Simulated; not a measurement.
# Molecular dynamics, with input and output: BPH$_{4}$OF$_{2}$ (part 1 of 4)

System: BPH$_{4}$OF$_{2}$.
Method: RHF/def2-mTZVP.

It belongs to a series of runs on one base structure; here: dynamics from the highest image of the converged band. Figures and captions count atoms from 1; the log counts them from 0 in places.

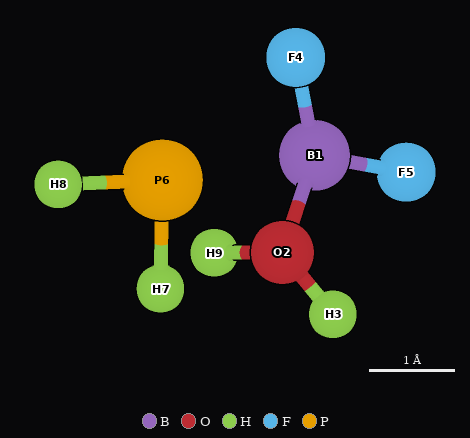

The input geometry (ball-and-stick view, seen at a tilt; atoms are numbered from 1 in the order of the input). Bond lengths as drawn: B–F 1.31 to 1.32 Å, B–O 1.48 Å, H–O 0.95 to 1.18 Å and H–P 1.41 Å.

Input file
```yaml
crystal:
  periodic: [false, false, false]
  atoms:
    - { symbol: B, position_ang: [-0.149474, 0.120587, 0.054787] }
    - { symbol: O, position_ang: [0.286994, -0.298307, 1.406856] }
    - { symbol: H, position_ang: [-0.433108, -0.583297, 1.960229] }
    - { symbol: F, position_ang: [0.682093, -0.207186, -0.901384] }
    - { symbol: F, position_ang: [-1.450355, 0.030681, -0.134809] }
    - { symbol: P, position_ang: [0.278334, 2.423749, 0.447646] }
    - { symbol: H, position_ang: [-0.404805, 2.906596, 1.579749] }
    - { symbol: H, position_ang: [1.58965, 2.650393, 0.901079] }
    - { symbol: H, position_ang: [0.413068, 0.875185, 1.424847] }
basis:
  gaussian: { orbitals: def2-mTZVP }
hamiltonian:
  xc: hf
md:
  timestep: 0.5
  n_steps: 200
  ensemble: nve
  temperature: 300.0
  initial_velocities: maxwell_boltzmann
  seed: 6438
```

Command:
```bash
dft run input.yaml --threads 2 --pin off --max-ram 3072MiB --backend cpu --events-out ev --progress --plain --runs-dir out
```

Output
```
Engine: dft, aarch64-unknown-linux-gnu
Functional definition: HF
  exchange = exact_x
  correlation = 0
1109 factors; integrals over basis functions are off by at most 7.1e-4 eV
mean field evaluation 1: about -17457.2663 eV, gradient 4.2e1 eV
mean field evaluation 2: about -17457.4129 eV, gradient 4.3e1 eV
mean field evaluation 4: about -17460.7059 eV, gradient 3.1e0 eV
mean field evaluation 8: about -17460.7529 eV, gradient 3.0e-1 eV
mean field -17460.75334587 eV, -641.6708501371 hartree, gradient 7.0e-5 eV, S^2 0.000000; 0 other end points of the search recorded, 0 dependent functions left out
the calculation of the forces begins
reference -17460.75334587 eV, -641.6708501371 hartree; 25, 25 occupied and 90, 90 virtual orbitals, 1109 factors
md step     0: t =     0.00 fs  T =   300.0 K  F+E_penalty+E_count = -17460.75334587 eV  E_kin = 0.271446 eV  conserved = -17460.48189987 eV  (38 SCF iters)
these checks for a lower state are left out or cut short: starts, cluster_reference, orbital_swaps, neighbouring_geometries, increment
1109 factors; integrals over basis functions are off by at most 7.2e-4 eV
mean field evaluation 16: about -17460.7447 eV, gradient 1.4e0 eV
mean field -17460.74755164 eV, -641.6706372030 hartree, gradient 1.2e-5 eV, S^2 0.000000; 0 other end points of the search recorded, 0 dependent functions left out
the calculation of the forces begins
reference -17460.74755164 eV, -641.6706372030 hartree; 25, 25 occupied and 90, 90 virtual orbitals, 1109 factors
md step     1: t =     0.50 fs  T =   293.9 K  F+E_penalty+E_count = -17460.74755164 eV  E_kin = 0.265912 eV  conserved = -17460.48163987 eV  (39 SCF iters)
[... from here on the SCF iterations and repeated set-up lines of each step are left out, up to the last step ...]
md step     2: t =     1.00 fs  T =   279.1 K  F+E_penalty+E_count = -17460.73366619 eV  E_kin = 0.252521 eV  conserved = -17460.48114529 eV  (39 SCF iters)
md step     3: t =     1.50 fs  T =   263.7 K  F+E_penalty+E_count = -17460.71927690 eV  E_kin = 0.238629 eV  conserved = -17460.48064767 eV  (39 SCF iters)
md step     4: t =     2.00 fs  T =   256.3 K  F+E_penalty+E_count = -17460.71222214 eV  E_kin = 0.231911 eV  conserved = -17460.48031162 eV  (39 SCF iters)
md step     5: t =     2.50 fs  T =   262.7 K  F+E_penalty+E_count = -17460.71791035 eV  E_kin = 0.237691 eV  conserved = -17460.48021904 eV  (39 SCF iters)
md step     6: t =     3.00 fs  T =   284.7 K  F+E_penalty+E_count = -17460.73795897 eV  E_kin = 0.257579 eV  conserved = -17460.48038004 eV  (40 SCF iters)
md step     7: t =     3.50 fs  T =   319.8 K  F+E_penalty+E_count = -17460.77006985 eV  E_kin = 0.289333 eV  conserved = -17460.48073722 eV  (39 SCF iters)
md step     8: t =     4.00 fs  T =   362.4 K  F+E_penalty+E_count = -17460.80905824 eV  E_kin = 0.327889 eV  conserved = -17460.48116929 eV  (39 SCF iters)
md step     9: t =     4.50 fs  T =   406.0 K  F+E_penalty+E_count = -17460.84889970 eV  E_kin = 0.367376 eV  conserved = -17460.48152391 eV  (39 SCF iters)
md step    10: t =     5.00 fs  T =   445.9 K  F+E_penalty+E_count = -17460.88517290 eV  E_kin = 0.403470 eV  conserved = -17460.48170284 eV  (39 SCF iters)
md step    11: t =     5.50 fs  T =   480.5 K  F+E_penalty+E_count = -17460.91653349 eV  E_kin = 0.434786 eV  conserved = -17460.48174725 eV  (39 SCF iters)
md step    12: t =     6.00 fs  T =   510.9 K  F+E_penalty+E_count = -17460.94403279 eV  E_kin = 0.462264 eV  conserved = -17460.48176879 eV  (39 SCF iters)
md step    13: t =     6.50 fs  T =   539.0 K  F+E_penalty+E_count = -17460.96938602 eV  E_kin = 0.487674 eV  conserved = -17460.48171233 eV  (39 SCF iters)
md step    14: t =     7.00 fs  T =   568.2 K  F+E_penalty+E_count = -17460.99542951 eV  E_kin = 0.514085 eV  conserved = -17460.48134469 eV  (39 SCF iters)
md step    15: t =     7.50 fs  T =   605.6 K  F+E_penalty+E_count = -17461.02867923 eV  E_kin = 0.547919 eV  conserved = -17460.48075979 eV  (39 SCF iters)
md step    16: t =     8.00 fs  T =   659.6 K  F+E_penalty+E_count = -17461.07743929 eV  E_kin = 0.596801 eV  conserved = -17460.48063844 eV  (39 SCF iters)
md step    17: t =     8.50 fs  T =   730.9 K  F+E_penalty+E_count = -17461.14274038 eV  E_kin = 0.661308 eV  conserved = -17460.48143222 eV  (39 SCF iters)
md step    18: t =     9.00 fs  T =   807.1 K  F+E_penalty+E_count = -17461.21290380 eV  E_kin = 0.730318 eV  conserved = -17460.48258601 eV  (39 SCF iters)
md step    19: t =     9.50 fs  T =   871.3 K  F+E_penalty+E_count = -17461.27148636 eV  E_kin = 0.788327 eV  conserved = -17460.48315917 eV  (61 SCF iters)
md step    20: t =    10.00 fs  T =   914.7 K  F+E_penalty+E_count = -17461.31046883 eV  E_kin = 0.827632 eV  conserved = -17460.48283705 eV  (38 SCF iters)
md step    21: t =    10.50 fs  T =   942.8 K  F+E_penalty+E_count = -17461.33503084 eV  E_kin = 0.853032 eV  conserved = -17460.48199913 eV  (39 SCF iters)
md step    22: t =    11.00 fs  T =   969.4 K  F+E_penalty+E_count = -17461.35830242 eV  E_kin = 0.877110 eV  conserved = -17460.48119277 eV  (39 SCF iters)
md step    23: t =    11.50 fs  T =  1008.4 K  F+E_penalty+E_count = -17461.39319391 eV  E_kin = 0.912429 eV  conserved = -17460.48076510 eV  (39 SCF iters)
md step    24: t =    12.00 fs  T =  1067.7 K  F+E_penalty+E_count = -17461.44690631 eV  E_kin = 0.966107 eV  conserved = -17460.48079953 eV  (38 SCF iters)
md step    25: t =    12.50 fs  T =  1147.4 K  F+E_penalty+E_count = -17461.51940957 eV  E_kin = 1.038211 eV  conserved = -17460.48119895 eV  (39 SCF iters)
md step    26: t =    13.00 fs  T =  1241.1 K  F+E_penalty+E_count = -17461.60476416 eV  E_kin = 1.122953 eV  conserved = -17460.48181137 eV  (39 SCF iters)
md step    27: t =    13.50 fs  T =  1338.2 K  F+E_penalty+E_count = -17461.69339354 eV  E_kin = 1.210847 eV  conserved = -17460.48254613 eV  (39 SCF iters)
md step    28: t =    14.00 fs  T =  1426.0 K  F+E_penalty+E_count = -17461.77361854 eV  E_kin = 1.290245 eV  conserved = -17460.48337382 eV  (37 SCF iters)
md step    29: t =    14.50 fs  T =  1490.4 K  F+E_penalty+E_count = -17461.83262982 eV  E_kin = 1.348541 eV  conserved = -17460.48408863 eV  (38 SCF iters)
md step    30: t =    15.00 fs  T =  1520.9 K  F+E_penalty+E_count = -17461.86025286 eV  E_kin = 1.376177 eV  conserved = -17460.48407625 eV  (38 SCF iters)
md step    31: t =    15.50 fs  T =  1519.8 K  F+E_penalty+E_count = -17461.85797586 eV  E_kin = 1.375175 eV  conserved = -17460.48280108 eV  (38 SCF iters)
md step    32: t =    16.00 fs  T =  1508.0 K  F+E_penalty+E_count = -17461.84546920 eV  E_kin = 1.364495 eV  conserved = -17460.48097411 eV  (38 SCF iters)
md step    33: t =    16.50 fs  T =  1512.8 K  F+E_penalty+E_count = -17461.84928140 eV  E_kin = 1.368857 eV  conserved = -17460.48042482 eV  (38 SCF iters)
md step    34: t =    17.00 fs  T =  1542.3 K  F+E_penalty+E_count = -17461.87733734 eV  E_kin = 1.395521 eV  conserved = -17460.48181640 eV  (38 SCF iters)
md step    35: t =    17.50 fs  T =  1576.3 K  F+E_penalty+E_count = -17461.90992545 eV  E_kin = 1.426270 eV  conserved = -17460.48365551 eV  (38 SCF iters)
md step    36: t =    18.00 fs  T =  1586.8 K  F+E_penalty+E_count = -17461.92009861 eV  E_kin = 1.435769 eV  conserved = -17460.48432912 eV  (38 SCF iters)
md step    37: t =    18.50 fs  T =  1562.0 K  F+E_penalty+E_count = -17461.89699157 eV  E_kin = 1.413308 eV  conserved = -17460.48368376 eV  (38 SCF iters)
md step    38: t =    19.00 fs  T =  1510.7 K  F+E_penalty+E_count = -17461.84940838 eV  E_kin = 1.366918 eV  conserved = -17460.48249023 eV  (38 SCF iters)
md step    39: t =    19.50 fs  T =  1451.9 K  F+E_penalty+E_count = -17461.79521073 eV  E_kin = 1.313745 eV  conserved = -17460.48146613 eV  (38 SCF iters)
md step    40: t =    20.00 fs  T =  1402.9 K  F+E_penalty+E_count = -17461.75033957 eV  E_kin = 1.269413 eV  conserved = -17460.48092646 eV  (38 SCF iters)
md step    41: t =    20.50 fs  T =  1373.3 K  F+E_penalty+E_count = -17461.72345315 eV  E_kin = 1.242574 eV  conserved = -17460.48087878 eV  (37 SCF iters)
md step    42: t =    21.00 fs  T =  1364.0 K  F+E_penalty+E_count = -17461.71535903 eV  E_kin = 1.234143 eV  conserved = -17460.48121632 eV  (37 SCF iters)
md step    43: t =    21.50 fs  T =  1368.9 K  F+E_penalty+E_count = -17461.72048654 eV  E_kin = 1.238627 eV  conserved = -17460.48185983 eV  (38 SCF iters)
md step    44: t =    22.00 fs  T =  1376.6 K  F+E_penalty+E_count = -17461.72832149 eV  E_kin = 1.245572 eV  conserved = -17460.48274987 eV  (36 SCF iters)
md step    45: t =    22.50 fs  T =  1372.0 K  F+E_penalty+E_count = -17461.72500737 eV  E_kin = 1.241397 eV  conserved = -17460.48361033 eV  (36 SCF iters)
md step    46: t =    23.00 fs  T =  1342.5 K  F+E_penalty+E_count = -17461.69841819 eV  E_kin = 1.214715 eV  conserved = -17460.48370303 eV  (37 SCF iters)
md step    47: t =    23.50 fs  T =  1289.8 K  F+E_penalty+E_count = -17461.64929367 eV  E_kin = 1.167005 eV  conserved = -17460.48228857 eV  (38 SCF iters)
md step    48: t =    24.00 fs  T =  1238.5 K  F+E_penalty+E_count = -17461.60057140 eV  E_kin = 1.120578 eV  conserved = -17460.47999333 eV  (38 SCF iters)
md step    49: t =    24.50 fs  T =  1223.9 K  F+E_penalty+E_count = -17461.58643867 eV  E_kin = 1.107398 eV  conserved = -17460.47904098 eV  (37 SCF iters)
md step    50: t =    25.00 fs  T =  1260.0 K  F+E_penalty+E_count = -17461.62067434 eV  E_kin = 1.140062 eV  conserved = -17460.48061203 eV  (38 SCF iters)
md step    51: t =    25.50 fs  T =  1323.5 K  F+E_penalty+E_count = -17461.68055581 eV  E_kin = 1.197486 eV  conserved = -17460.48306982 eV  (37 SCF iters)
md step    52: t =    26.00 fs  T =  1376.1 K  F+E_penalty+E_count = -17461.72933330 eV  E_kin = 1.245079 eV  conserved = -17460.48425403 eV  (60 SCF iters)
md step    53: t =    26.50 fs  T =  1396.6 K  F+E_penalty+E_count = -17461.74748309 eV  E_kin = 1.263712 eV  conserved = -17460.48377100 eV  (36 SCF iters)
md step    54: t =    27.00 fs  T =  1390.2 K  F+E_penalty+E_count = -17461.74035919 eV  E_kin = 1.257859 eV  conserved = -17460.48249988 eV  (37 SCF iters)
md step    55: t =    27.50 fs  T =  1376.1 K  F+E_penalty+E_count = -17461.72641663 eV  E_kin = 1.245084 eV  conserved = -17460.48133278 eV  (38 SCF iters)
md step    56: t =    28.00 fs  T =  1373.7 K  F+E_penalty+E_count = -17461.72361678 eV  E_kin = 1.242918 eV  conserved = -17460.48069890 eV  (38 SCF iters)
md step    57: t =    28.50 fs  T =  1394.2 K  F+E_penalty+E_count = -17461.74212820 eV  E_kin = 1.261457 eV  conserved = -17460.48067148 eV  (38 SCF iters)
md step    58: t =    29.00 fs  T =  1438.3 K  F+E_penalty+E_count = -17461.78257666 eV  E_kin = 1.301393 eV  conserved = -17460.48118407 eV  (37 SCF iters)
md step    59: t =    29.50 fs  T =  1497.2 K  F+E_penalty+E_count = -17461.83683279 eV  E_kin = 1.354673 eV  conserved = -17460.48215961 eV  (36 SCF iters)
md step    60: t =    30.00 fs  T =  1553.8 K  F+E_penalty+E_count = -17461.88943227 eV  E_kin = 1.405952 eV  conserved = -17460.48348019 eV  (36 SCF iters)
md step    61: t =    30.50 fs  T =  1586.3 K  F+E_penalty+E_count = -17461.92010837 eV  E_kin = 1.435340 eV  conserved = -17460.48476867 eV  (36 SCF iters)
md step    62: t =    31.00 fs  T =  1575.2 K  F+E_penalty+E_count = -17461.91046021 eV  E_kin = 1.425276 eV  conserved = -17460.48518375 eV  (36 SCF iters)
md step    63: t =    31.50 fs  T =  1517.4 K  F+E_penalty+E_count = -17461.85681111 eV  E_kin = 1.372957 eV  conserved = -17460.48385420 eV  (36 SCF iters)
md step    64: t =    32.00 fs  T =  1437.1 K  F+E_penalty+E_count = -17461.78161134 eV  E_kin = 1.300355 eV  conserved = -17460.48125585 eV  (37 SCF iters)
md step    65: t =    32.50 fs  T =  1375.5 K  F+E_penalty+E_count = -17461.72431382 eV  E_kin = 1.244595 eV  conserved = -17460.47971908 eV  (38 SCF iters)
md step    66: t =    33.00 fs  T =  1355.9 K  F+E_penalty+E_count = -17461.70768836 eV  E_kin = 1.226829 eV  conserved = -17460.48085984 eV  (37 SCF iters)
md step    67: t =    33.50 fs  T =  1362.0 K  F+E_penalty+E_count = -17461.71562033 eV  E_kin = 1.232389 eV  conserved = -17460.48323170 eV  (36 SCF iters)
md step    68: t =    34.00 fs  T =  1357.8 K  F+E_penalty+E_count = -17461.71292636 eV  E_kin = 1.228521 eV  conserved = -17460.48440506 eV  (36 SCF iters)
md step    69: t =    34.50 fs  T =  1322.4 K  F+E_penalty+E_count = -17461.68023956 eV  E_kin = 1.196508 eV  conserved = -17460.48373161 eV  (38 SCF iters)
md step    70: t =    35.00 fs  T =  1263.7 K  F+E_penalty+E_count = -17461.62548796 eV  E_kin = 1.143395 eV  conserved = -17460.48209308 eV  (38 SCF iters)
md step    71: t =    35.50 fs  T =  1206.7 K  F+E_penalty+E_count = -17461.57239374 eV  E_kin = 1.091884 eV  conserved = -17460.48050991 eV  (38 SCF iters)
md step    72: t =    36.00 fs  T =  1177.6 K  F+E_penalty+E_count = -17461.54507915 eV  E_kin = 1.065549 eV  conserved = -17460.47953022 eV  (38 SCF iters)
md step    73: t =    36.50 fs  T =  1193.2 K  F+E_penalty+E_count = -17461.55890634 eV  E_kin = 1.079605 eV  conserved = -17460.47930153 eV  (38 SCF iters)
md step    74: t =    37.00 fs  T =  1257.4 K  F+E_penalty+E_count = -17461.61749195 eV  E_kin = 1.137701 eV  conserved = -17460.47979103 eV  (38 SCF iters)
md step    75: t =    37.50 fs  T =  1361.6 K  F+E_penalty+E_count = -17461.71290819 eV  E_kin = 1.231989 eV  conserved = -17460.48091911 eV  (37 SCF iters)
md step    76: t =    38.00 fs  T =  1486.0 K  F+E_penalty+E_count = -17461.82709312 eV  E_kin = 1.344550 eV  conserved = -17460.48254278 eV  (38 SCF iters)
md step    77: t =    38.50 fs  T =  1603.0 K  F+E_penalty+E_count = -17461.93472795 eV  E_kin = 1.450458 eV  conserved = -17460.48426984 eV  (38 SCF iters)
md step    78: t =    39.00 fs  T =  1685.3 K  F+E_penalty+E_count = -17462.01018104 eV  E_kin = 1.524932 eV  conserved = -17460.48524891 eV  (37 SCF iters)
md step    79: t =    39.50 fs  T =  1720.0 K  F+E_penalty+E_count = -17462.04078326 eV  E_kin = 1.556308 eV  conserved = -17460.48447539 eV  (37 SCF iters)
md step    80: t =    40.00 fs  T =  1722.4 K  F+E_penalty+E_count = -17462.04056669 eV  E_kin = 1.558483 eV  conserved = -17460.48208358 eV  (36 SCF iters)
md step    81: t =    40.50 fs  T =  1730.4 K  F+E_penalty+E_count = -17462.04593500 eV  E_kin = 1.565667 eV  conserved = -17460.48026814 eV  (37 SCF iters)
md step    82: t =    41.00 fs  T =  1770.7 K  F+E_penalty+E_count = -17462.08331194 eV  E_kin = 1.602151 eV  conserved = -17460.48116126 eV  (37 SCF iters)
md step    83: t =    41.50 fs  T =  1830.1 K  F+E_penalty+E_count = -17462.13969416 eV  E_kin = 1.655870 eV  conserved = -17460.48382389 eV  (37 SCF iters)
md step    84: t =    42.00 fs  T =  1867.6 K  F+E_penalty+E_count = -17462.17549093 eV  E_kin = 1.689882 eV  conserved = -17460.48560857 eV  (36 SCF iters)
md step    85: t =    42.50 fs  T =  1853.0 K  F+E_penalty+E_count = -17462.16206713 eV  E_kin = 1.676666 eV  conserved = -17460.48540101 eV  (61 SCF iters)
md step    86: t =    43.00 fs  T =  1785.9 K  F+E_penalty+E_count = -17462.09985661 eV  E_kin = 1.615947 eV  conserved = -17460.48391001 eV  (37 SCF iters)
md step    87: t =    43.50 fs  T =  1688.3 K  F+E_penalty+E_count = -17462.00983557 eV  E_kin = 1.527621 eV  conserved = -17460.48221487 eV  (36 SCF iters)
md step    88: t =    44.00 fs  T =  1587.7 K  F+E_penalty+E_count = -17461.91756766 eV  E_kin = 1.436610 eV  conserved = -17460.48095814 eV  (38 SCF iters)
md step    89: t =    44.50 fs  T =  1505.6 K  F+E_penalty+E_count = -17461.84265335 eV  E_kin = 1.362304 eV  conserved = -17460.48034888 eV  (38 SCF iters)
md step    90: t =    45.00 fs  T =  1452.6 K  F+E_penalty+E_count = -17461.79470471 eV  E_kin = 1.314310 eV  conserved = -17460.48039478 eV  (38 SCF iters)
md step    91: t =    45.50 fs  T =  1427.6 K  F+E_penalty+E_count = -17461.77281519 eV  E_kin = 1.291759 eV  conserved = -17460.48105577 eV  (38 SCF iters)
md step    92: t =    46.00 fs  T =  1419.1 K  F+E_penalty+E_count = -17461.76627604 eV  E_kin = 1.284036 eV  conserved = -17460.48224051 eV  (38 SCF iters)
md step    93: t =    46.50 fs  T =  1406.9 K  F+E_penalty+E_count = -17461.75659187 eV  E_kin = 1.272959 eV  conserved = -17460.48363252 eV  (38 SCF iters)
md step    94: t =    47.00 fs  T =  1369.2 K  F+E_penalty+E_count = -17461.72328793 eV  E_kin = 1.238836 eV  conserved = -17460.48445167 eV  (38 SCF iters)
md step    95: t =    47.50 fs  T =  1296.1 K  F+E_penalty+E_count = -17461.65634532 eV  E_kin = 1.172726 eV  conserved = -17460.48361944 eV  (39 SCF iters)
md step    96: t =    48.00 fs  T =  1205.2 K  F+E_penalty+E_count = -17461.57139867 eV  E_kin = 1.090465 eV  conserved = -17460.48093379 eV  (38 SCF iters)
md step    97: t =    48.50 fs  T =  1140.4 K  F+E_penalty+E_count = -17461.51020125 eV  E_kin = 1.031833 eV  conserved = -17460.47836866 eV  (38 SCF iters)
md step    98: t =    49.00 fs  T =  1140.7 K  F+E_penalty+E_count = -17461.51068784 eV  E_kin = 1.032133 eV  conserved = -17460.47855507 eV  (38 SCF iters)
md step    99: t =    49.50 fs  T =  1203.6 K  F+E_penalty+E_count = -17461.57026795 eV  E_kin = 1.089028 eV  conserved = -17460.48124042 eV  (38 SCF iters)
md step   100: t =    50.00 fs  T =  1288.1 K  F+E_penalty+E_count = -17461.64921817 eV  E_kin = 1.165542 eV  conserved = -17460.48367658 eV  (38 SCF iters)
md step   101: t =    50.50 fs  T =  1353.9 K  F+E_penalty+E_count = -17461.70922306 eV  E_kin = 1.225016 eV  conserved = -17460.48420736 eV  (39 SCF iters)
md step   102: t =    51.00 fs  T =  1387.9 K  F+E_penalty+E_count = -17461.73910549 eV  E_kin = 1.255845 eV  conserved = -17460.48326071 eV  (37 SCF iters)
md step   103: t =    51.50 fs  T =  1402.5 K  F+E_penalty+E_count = -17461.75089081 eV  E_kin = 1.268967 eV  conserved = -17460.48192398 eV  (37 SCF iters)
md step   104: t =    52.00 fs  T =  1418.2 K  F+E_penalty+E_count = -17461.76416674 eV  E_kin = 1.283253 eV  conserved = -17460.48091417 eV  (37 SCF iters)
md step   105: t =    52.50 fs  T =  1452.3 K  F+E_penalty+E_count = -17461.79451212 eV  E_kin = 1.314026 eV  conserved = -17460.48048591 eV  (37 SCF iters)
md step   106: t =    53.00 fs  T =  1511.9 K  F+E_penalty+E_count = -17461.84869771 eV  E_kin = 1.368028 eV  conserved = -17460.48066938 eV  (37 SCF iters)
md step   107: t =    53.50 fs  T =  1594.0 K  F+E_penalty+E_count = -17461.92370528 eV  E_kin = 1.442260 eV  conserved = -17460.48144480 eV  (38 SCF iters)
md step   108: t =    54.00 fs  T =  1684.6 K  F+E_penalty+E_count = -17462.00703445 eV  E_kin = 1.524278 eV  conserved = -17460.48275611 eV  (37 SCF iters)
md step   109: t =    54.50 fs  T =  1761.4 K  F+E_penalty+E_count = -17462.07810716 eV  E_kin = 1.593758 eV  conserved = -17460.48434915 eV  (37 SCF iters)
md step   110: t =    55.00 fs  T =  1798.8 K  F+E_penalty+E_count = -17462.11311794 eV  E_kin = 1.627602 eV  conserved = -17460.48551587 eV  (37 SCF iters)
```

Cost: a run of the calculation behind this (9 atoms in its input) took 4.2 min of wall time on 2 threads of Arm Neoverse V2, with a peak memory of 0.23 GiB. The host was shared, so the time is rough. The program was a development build.
